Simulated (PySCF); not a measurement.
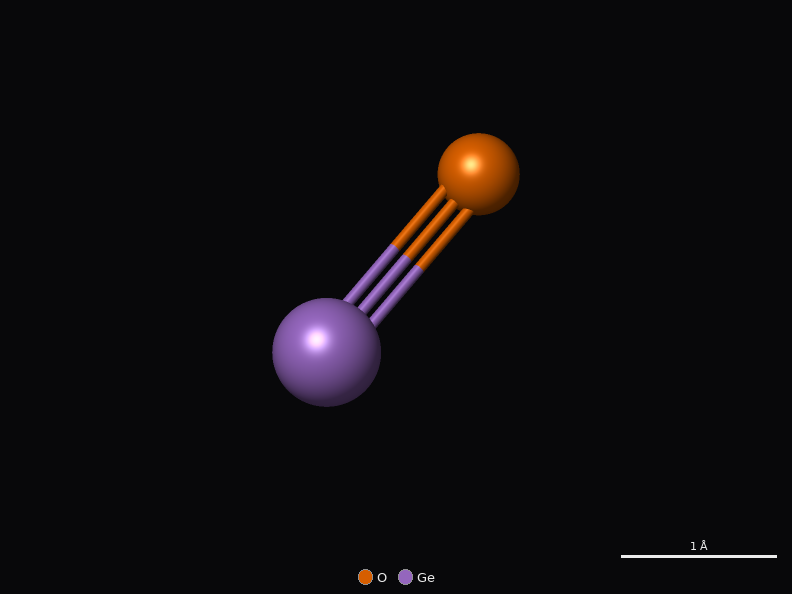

(Drawn from a calculation with PySCF.)

Ball-and-stick drawing of a structure. Double and triple bonds are drawn as two and three sticks.

> Count the atoms of each element.

GeO, 2 atoms: 1 germanium and 1 oxygen.

> Which point group does it belong to?

C∞v.

> How many bonds of each kind are drawn?

1 Ge–O.

> Write the SMILES.

[O+]#[Ge-]

The PBE0-D3(BJ)/def2-SVP geometry optimisation behind this (2 atoms in its input) took 2.4 s (wall time) on one thread (processor not recorded).
